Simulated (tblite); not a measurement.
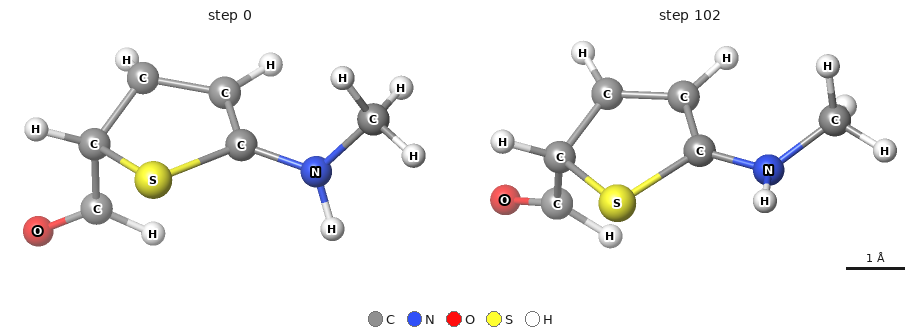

The structure of C6H8NOS (multiplicity 2) before (left) and after (right) a relaxation, at one scale.

A ball-and-stick model, seen at a tilt.

Theory: GFN2-xTB geometry optimisation, gas phase (tblite). 

> Describe what moved and what it gained.

Over 102 geometry steps the energy falls by 1.246 eV. An H atom moves most after the best rigid fit: 1.51 Å. By element the largest moves are H 1.51 Å, O 0.75 Å, N 0.42 Å, S 0.42 Å, C 0.30 Å. Among the contacts that change: C–C 1.448 → 1.379 Å, C–N 1.424 → 1.362 Å, C–S 1.811 → 1.760 Å, C–C 1.335 → 1.384 Å. Bond angles that change, for instance: C–C–C 111.8° → 95.4°, C–C–H 112.5° → 125.6°, C–C–H 110.1° → 120.5°.

Timing: the GFN2-xTB geometry optimisation behind this (17 atoms in its input) took 0.83 s on one thread of AMD EPYC 7R43, with a peak memory of 0.18 GiB. The host was shared, so the time is rough.
